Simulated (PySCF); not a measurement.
Consider C3H5N2P (SMILES Cc1[nH]ncp1).

Input file:

```
{"job": {"kind": "nmr", "xc": "PBE0", "basis": "pcSseg-1"}, "charge": 0, "multiplicity": 1}
C     -1.738404    -0.175061    -0.095081
C     -0.250655    -0.212705    -0.084329
N      0.444037     0.877312     0.302465
N      1.762471     0.790372     0.300168
C      2.126025    -0.398446    -0.096196
P      0.820463    -1.508683    -0.502491
H     -2.128758    -0.105071     0.921379
H     -2.099133     0.686918    -0.657158
H     -2.129266    -1.079861    -0.552000
H      0.022546     1.751095     0.588413
H      3.176099    -0.623198    -0.151133
```

Run with:

```sh
OMP_NUM_THREADS=1 python probes_run.py task.json out
```

Geometry: GFN2-xTB.

Method: PBE0/pcSseg-1, SCF density, gas phase, non-relativistic (PySCF).

### What can the converged electron density and electron localisation function tell about the bonding?

C–N (1.30 Å): the density is about 2.6 e/Å³ at the midpoint; the ELF peaks at about 0.90 between the atoms: localised, covalent bonding.
N–N (1.32 Å): ρ at the midpoint is about 2.6 e/Å³; the ELF peaks at about 0.90 between the atoms; localised, covalent bonding.
C–C (1.49 Å): ρ is about 1.7 e/Å³ halfway; the ELF peaks at about 0.95 between the atoms (localised, covalent bonding).
C–P (1.73 Å): ρ is about 1.3 e/Å³ halfway; the ELF peaks at about 0.95 between the atoms, as expected for localised, covalent bonding.

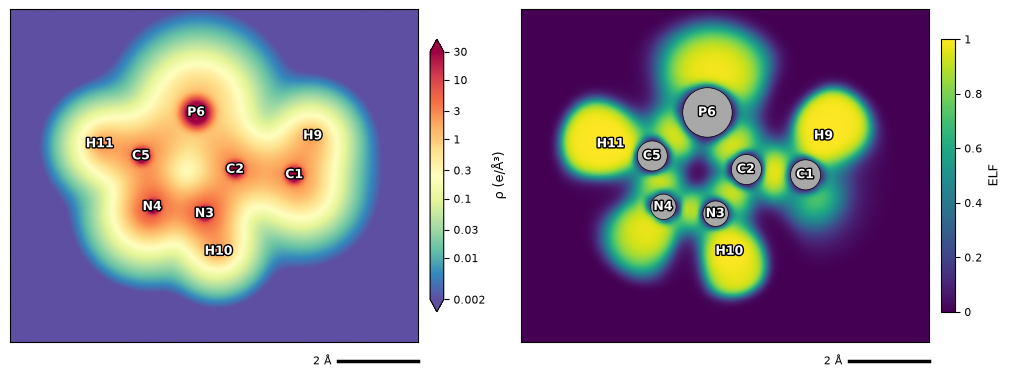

Computed electron density and electron localisation function on the plane of atoms C1, C2 and P6, in this order. Grey discs cover the atomic cores in the ELF map. 

Run time: the PBE0/pcSseg-1 NMR shielding run behind this (11 atoms in its input) took 23 s of wall time on one thread of Arm Neoverse N1, with a peak memory of 0.63 GiB. The host was shared with other jobs.
